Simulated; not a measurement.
CH$_{4}$ClGaO

```tsv
atom	x (Å)	y (Å)	z (Å)
Ga	-0.7040	-1.1576	0.8162
Cl	1.2685	-1.9004	1.2118
O	-0.7810	0.3079	-0.1648
C	0.3281	0.9983	-0.6894
H	1.2851	0.5344	-0.4261
H	-1.9787	-1.8430	1.3458
H	0.3293	2.0261	-0.3127
H	0.2526	1.0344	-1.7808
```

The reactant side of a reaction path; geometry: PBE0-D4/def2-TZVP.

Computed with RKS PBE0-D4/def2-TZVPP.

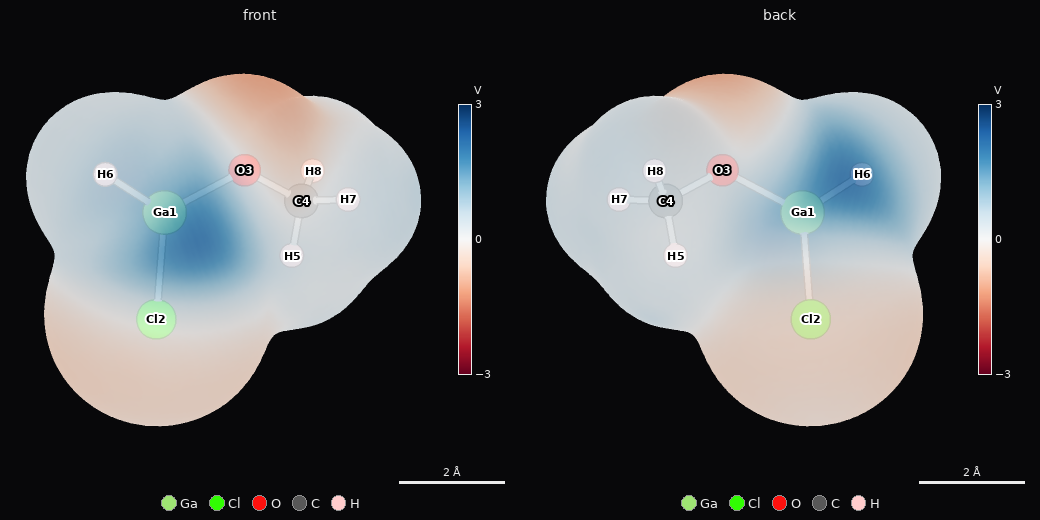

Figure 1. The electrostatic potential painted on the density surface at 0.001 e/bohr³, seen from the front and from behind; red is negative and blue positive.

**Which sites attract a positive test charge, and which a negative one?**

A positive charge is drawn to the negative regions and a negative charge to the positive ones. The most negative region (about −1.0 V) lies over O3, the most positive (about +2.1 V) over Ga1. O3 is a likely acceptor of a hydrogen bond.

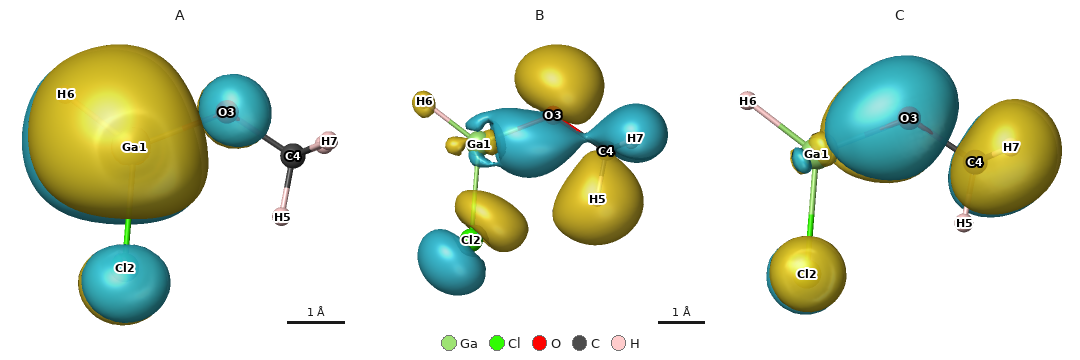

Figure 2. Three frontier orbitals at ±0.08 Å⁻³ᐟ² (yellow and cyan are the two phases), in no order.

**Order the three orbitals by energy and name them.**

B is the HOMO−1 (−8.55 eV). Its weight (Hirshfeld) is mainly on O3 (about 55 %), C4 (about 15 %), H5 (about 10 %), Cl2 (about 10 %) and Ga1 (about 10 %). C is the HOMO (−8.19 eV). It lies mainly on O3 (about 55 %), C4 (about 15 %), Ga1 (about 10 %), H8 (about 10 %) and H7 (about 10 %). A is the LUMO (−1.11 eV). By Hirshfeld shares it lies mainly on Ga1 (about 75 %), Cl2 (about 10 %), O3 (about 5 %) and H6 (about 5 %).

**What is the HOMO–LUMO gap?**

7.08 eV between the orbital energies.

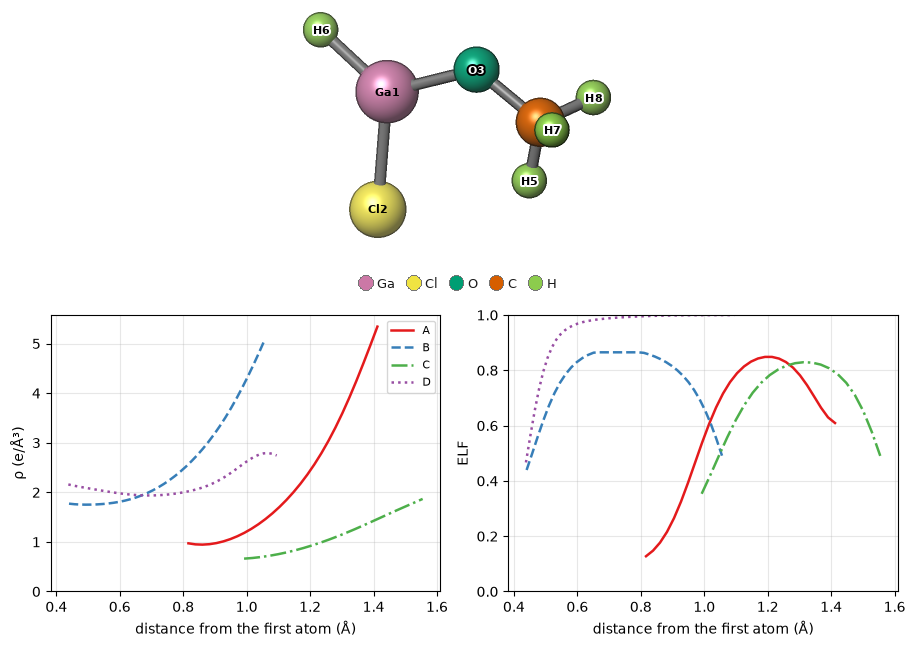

Figure 3. Electron density and ELF along straight lines between neighbouring atoms. The curves leave out the atomic cores. The structure is drawn too.

**Which curve belongs to which contact (C–H, C–O, Ga–Cl and Ga–O)? The first atom named is at distance zero.**

Curve A: Ga–O (1.77 Å): the density is about 0.95 e/Å³ at the midpoint; the ELF peaks at about 0.85 in the valence shell of O, 0.6 Å from its nucleus, and is about 0.20 at the midpoint. Curve B: C–O (1.41 Å): the density is about 2 e/Å³ at the midpoint, with its minimum of 1.8 e/Å³ about 0.5 Å from C; the ELF peaks at about 0.85 between the atoms (a shared but strongly polarised pair). Curve C: Ga–Cl (2.14 Å): the density is about 0.72 e/Å³ at the midpoint; the ELF peaks at about 0.85 in the valence shell of Cl, 0.8 Å from its nucleus, and is about 0.55 at the midpoint. Curve D: C–H (1.09 Å): ρ at the midpoint is about 2 e/Å³; the ELF climbs to about 1 towards the hydrogen, as it does in any bond to H (a covalent bond by its length).

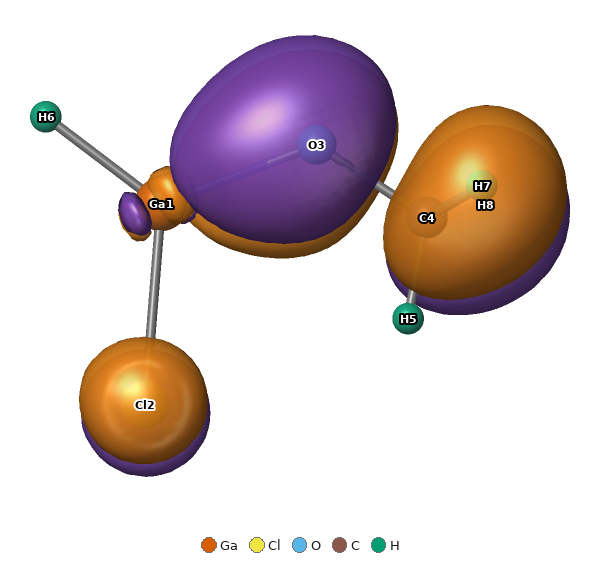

Figure 4. The HOMO at ±0.08 Å⁻³ᐟ² (orange and purple are the two phases), seen across its widest extent.

**What is the character of this orbital?**

It lies mainly on O3 (about 55 %), C4 (about 15 %), Ga1 (about 10 %), H8 (about 10 %) and H7 (about 10 %). Its energy is −8.19 eV.

A run of the PBE0-D4/def2-TZVPP calculation behind this (8 atoms in its input) took 5.5 s (wall time) on 4 threads of Arm Neoverse V1. The command was `dft run in.yaml --threads 4 --pin off --events-out ev --progress --plain --max-ram 9574MiB`. The host was shared with other jobs. The program was a development build.
